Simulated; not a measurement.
# Stretching a chain: linear Si chain

Runs of a linear Si chain, by RPBE; each point is a run of its own.

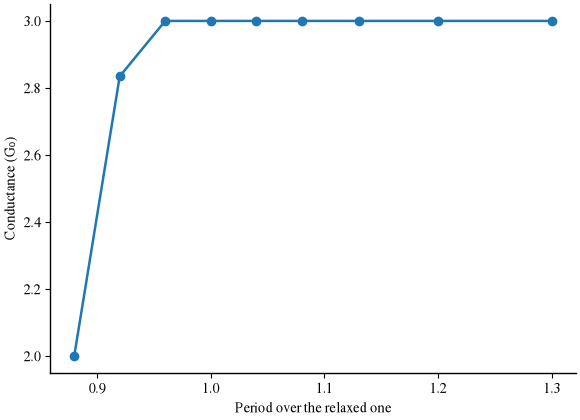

At the relaxed period the conductance is 3.00 G₀; squeezed to 0.88 of it the chain has 2.00 and drawn out to 1.30 it has 3.00. The atoms stay evenly spaced along the axis here, where a real chain might bend, pair up or break. The values count the open channels of a perfect chain, without contacts. Thermal smearing keeps some of them from being whole numbers.

Unless a measurement is named, the values are calculated.

Wall times in the study that this comes from, which may hold more runs than are used here (SCF and transmission, RPBE, spin-polarised, Si, 1 atom, cutoff 420 eV), all on 4 threads of Arm Neoverse V2, shared host:

| k-mesh | wall time |
| --- | --- |
| 1×1×41 | 12 s |
| 1×1×39 | 12 s |
| 1×1×38 | 12 s |
| 1×1×36 | 11 s |
| 1×1×35 | 10 s |
| 1×1×34 | 9.6 s |
| 1×1×32 | 13 s |
| 1×1×30 | 12 s |
| 1×1×28 | 8.5 s |
